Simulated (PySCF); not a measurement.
# TT (C₆H₄S₂): NMR shifts, electronic excitations and K edges in gas and solvents

Aim: compute the NMR shifts, electronic excitations and K edges of TT (C₆H₄S₂) (`c1cc2sccc2s1`), and see what a dielectric continuum does where one was used.

Programs: PySCF 2.14.0, with density-fitted response routines of our own. Each step states its level of theory. These are calculated values for one molecule, in the gas phase or a continuum, unless marked as measured. Atoms are numbered from 0 throughout.

**1. The starting structure**

12 atoms, charge 0, multiplicity 1; geometry from: GFN2-xTB. The atoms were then displaced at random by about 0.01 Å, so the start is not that level's minimum.

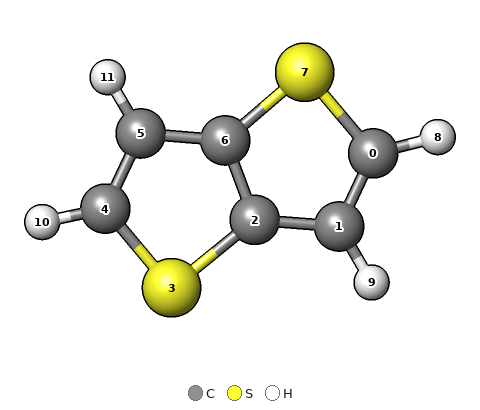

The starting geometry (carbon grey, sulfur yellow, hydrogen white), atoms numbered.

**2. Optimising the geometry at PBE0-D3(BJ)/def2-SVP**

The job: settings as JSON, then the geometry in Å.

```
{"job": {"xc": "PBE0", "basis": "def2-SVP", "d3": "d3bj", "grid": 1, "shake": 0.01, "kind": "geom"}, "charge": 0, "multiplicity": 1}
C     -2.210200     0.045850     0.396610
C     -1.511390    -1.002480    -0.024050
C     -0.163000    -0.663930    -0.168230
S      1.322040    -1.504190    -0.634290
C      2.228150    -0.077870    -0.407140
C      1.501560     1.002600     0.015120
C      0.152110     0.659210     0.154220
S     -1.272860     1.512210     0.620600
H     -3.286340     0.122890     0.602140
H     -1.918140    -1.973700    -0.208380
H      3.276250    -0.120500    -0.576960
H      1.921500     1.971640     0.221320
```

Started as:

```bash
$ OMP_NUM_THREADS=1 python probes_run.py task.json out
```

This one command runs all jobs of the session in turn.

What it wrote:

```text
step   0  E = -1026.46154436  max force = 0.045529
step   1  E = -1026.46679958  max force = 0.007825
step   2  E = -1026.46691622  max force = 0.004544
step   3  E = -1026.46700262  max force = 0.002934
step   4  E = -1026.46703530  max force = 0.000893
step   5  E = -1026.46705242  max force = 0.000597
step   6  E = -1026.46705033  max force = 0.000719
step   7  E = -1026.46705581  max force = 0.000135
optimisation converged
```

It took 65 s on 1 thread of Arm Neoverse V1, shared host; peak memory 0.54 GiB.

Step by step:

```
step  energy from step 0 (eV)  largest force component (eV/Å)
   0                   0.0000                          2.3412
   1                  -0.1430                          0.4024
   2                  -0.1462                          0.2337
   3                  -0.1485                          0.1509
   4                  -0.1494                          0.0459
   5                  -0.1499                          0.0307
   6                  -0.1498                          0.0370
   7                  -0.1500                          0.0069
```

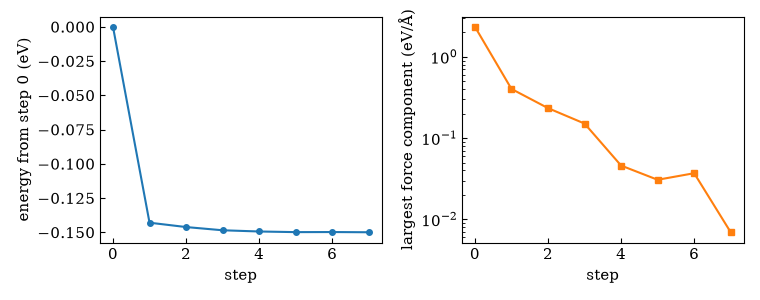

Energy and force, step by step.

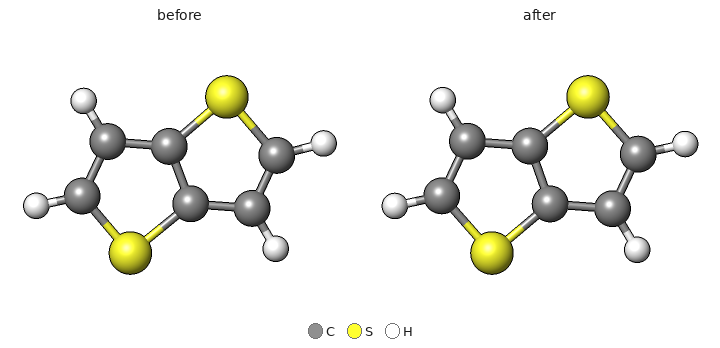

The geometry before (left) and after (right).

Distances of close pairs at the start and the end, largest changes first:

```
  bond  before (Å)  after (Å)  change (Å)
 C2–S3       1.769      1.728      -0.041
 C0–C1       1.328      1.368      +0.040
C4–H10       1.063      1.089      +0.027
 S3–C4       1.705      1.732      +0.027
 C1–C2       1.398      1.423      +0.025
 C5–C6       1.399      1.423      +0.023
 C0–S7       1.755      1.732      -0.023
 C1–H9       1.069      1.090      +0.021
```

The next job starts from the end point, and lists it.

```
                         at the end point                value
  point group (found at 0.08 Å tolerance)                  C2h
rotational constants (GHz, main isotopes)  3.359, 1.327, 0.951
                        dipole moment (D)                 0.00
```

**3. Nuclear shieldings: PBE0/pcSseg-1 in chloroform**

The job: settings as JSON, then the geometry in Å.

```
{"job": {"kind": "nmr", "xc": "PBE0", "basis": "pcSseg-1", "solvent": "chloroform", "pop": true}, "charge": 0, "multiplicity": 1}
C     -2.412000     0.084962     0.256837
C     -1.694325    -0.968701    -0.240653
C     -0.324327    -0.617886    -0.397289
S      1.097493    -1.424538    -0.956628
C      2.055237    -0.009058    -0.677441
C      1.337949     1.044282    -0.178547
C     -0.031218     0.691864    -0.018162
S     -1.453773     1.499906     0.537374
H     -3.478090     0.111391     0.480093
H     -2.128953    -1.939451    -0.477883
H      3.121084    -0.035153    -0.901461
H      1.772557     2.014991     0.058876
```

Level: GIAO PBE0/pcSseg-1 NMR shielding, non-relativistic, IEF-PCM chloroform.

What it wrote:

```text
coarse grid: 12248 points
cycle   1  E = -1026.7265553819  dE =  1.654e+00  |g| = 2.942e-01  |ddm| = 3.985e+00
cycle   2  E = -1026.7203498016  dE =  6.206e-03  |g| = 3.331e-01  |ddm| = 6.832e-01
cycle   3  E = -1026.7488654016  dE = -2.852e-02  |g| = 6.262e-02  |ddm| = 3.935e-01
cycle   4  E = -1026.7496864983  dE = -8.211e-04  |g| = 3.188e-02  |ddm| = 9.439e-02
cycle   5  E = -1026.7499357940  dE = -2.493e-04  |g| = 8.004e-03  |ddm| = 3.477e-02
cycle   6  E = -1026.7499525586  dE = -1.676e-05  |g| = 1.277e-03  |ddm| = 9.895e-03
cycle   7  E = -1026.7499528572  dE = -2.987e-07  |g| = 2.793e-04  |ddm| = 1.526e-03
final grid: 112232 points
cycle   8  E = -1026.8033245881  dE = -1.669e-05  |g| = 9.653e-03  |ddm| = 4.245e-02
cycle   9  E = -1026.8032990449  dE =  2.554e-05  |g| = 1.376e-02  |ddm| = 2.406e-02
cycle  10  E = -1026.8033484529  dE = -4.941e-05  |g| = 1.076e-03  |ddm| = 1.530e-02
cycle  11  E = -1026.8033487335  dE = -2.805e-07  |g| = 3.010e-04  |ddm| = 1.291e-03
cycle  12  E = -1026.8033487574  dE = -2.394e-08  |g| = 4.171e-05  |ddm| = 3.118e-04
cycle  13  E = -1026.8033487578  dE = -3.674e-10  |g| = 1.798e-05  |ddm| = 7.566e-05
converged SCF energy = -1026.8033487578

GIAO shielding tensors (ppm)
atom      isotropic    diamagn.    paramagn.     s11        s22        s33       span
  0 C       48.619     261.371    -212.752    -38.771     55.817    128.812    167.583
  1 C       59.423     247.897    -188.474    -24.076     46.481    155.865    179.941
  2 C       39.242     263.159    -223.917    -13.582     19.563    111.746    125.327
  3 S      324.975    1055.473    -730.499    186.970    351.188    436.765    249.795
  4 C       48.607     260.509    -211.901    -38.782     55.791    128.813    167.594
  5 C       59.413     247.920    -188.507    -24.111     46.483    155.868    179.978
  6 C       39.216     262.980    -223.763    -13.597     19.520    111.726    125.323
  7 S      324.919    1055.537    -730.618    186.924    351.161    436.672    249.748
  8 H       23.798      29.276      -5.478     20.067     24.405     26.923      6.856
  9 H       23.743      29.356      -5.612     19.347     25.184     26.699      7.352
 10 H       23.801      29.351      -5.550     20.069     24.408     26.925      6.855
 11 H       23.741      29.472      -5.731     19.347     25.182     26.695      7.347
```

Wall time 18 s (1 thread of Arm Neoverse V1, shared host); peak memory 0.91 GiB.

The references, computed at this level on geometries of the same kind, shield at (ppm): ¹H TMS 31.25, ¹³C TMS 185.2, ³³S CS2 495. Their shielding less the atom's gives the shift. The references are single molecules in the same continuum. Atoms listed in one row are averaged.

```
  atoms                                         environment  σ (ppm)  δ (ppm)
 C2, C6                         ring-fusion aromatic carbon     39.2    145.9
 C0, C4                 aromatic CH next to the ring sulfur     48.6    136.6
 C1, C5                                         aromatic CH     59.4    125.7
H9, H11                          hydrogen on an aromatic CH    23.74     7.50
H8, H10  hydrogen on an aromatic CH next to the ring sulfur    23.80     7.45
 S3, S7                                aromatic ring sulfur      325      170
```

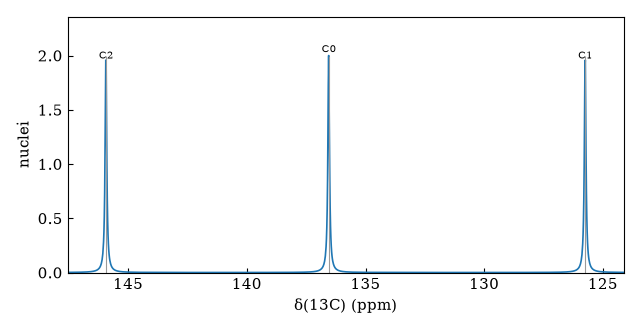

¹³C lines at the computed shifts, without couplings. Lines are broadened to a width of 0.08 ppm (Lorentzian).

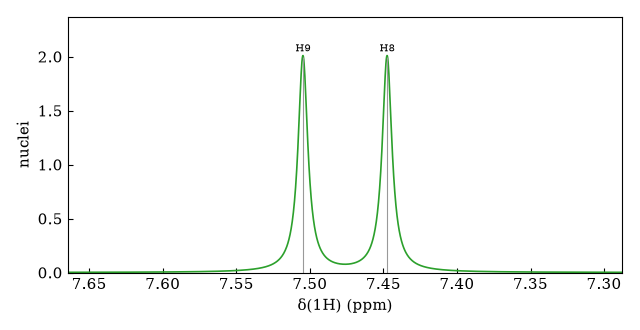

¹H lines at the computed shifts, without couplings. Lines are broadened to a width of 0.01 ppm (Lorentzian).

The run also stored atomic charges by several schemes (e):

```
 atoms  Mulliken    IAO  Hirshfeld  ESP fit
C0, C4     -0.29  -0.31      -0.08    -0.31
C1, C5      0.02  -0.19      -0.08    -0.33
C2, C6     -0.30  -0.18      -0.06     0.10
S3, S7      0.31   0.32       0.09     0.02
```

Mulliken charges:

```
atom  value (e)
  C0      -0.29
  C1       0.02
  C2      -0.30
  S3       0.31
  C4      -0.29
  C5       0.02
  C6      -0.30
  S7       0.31
  H8       0.15
  H9       0.11
 H10       0.15
 H11       0.11
```

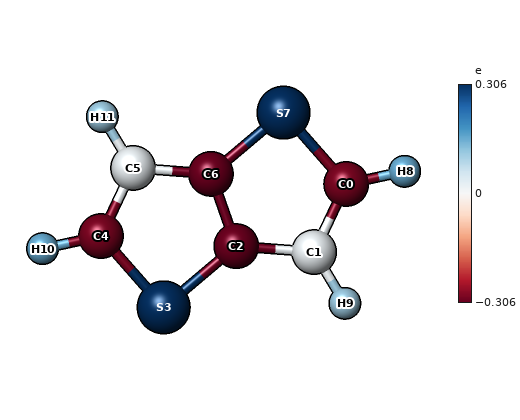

Mulliken charges, as colours on the atoms.

Mayer bond orders: C0–C1 1.60, C1–C2 1.21, C2–S3 1.09, S3–C4 1.13, C4–C5 1.60, C5–C6 1.21, C6–S7 1.09, S7–C0 1.13, C6–C2 1.39.

Ring of atoms C0, C1, C2, C6, S7: NICS(0) -11.4, NICS(1) -10.4, NICS(1)zz -23.4 ppm (means of both faces).

Ring of atoms C2, S3, C4, C5, C6: NICS(0) -11.4, NICS(1) -10.4, NICS(1)zz -23.4 ppm (means of both faces).

(Continued in part 2 of 2.)
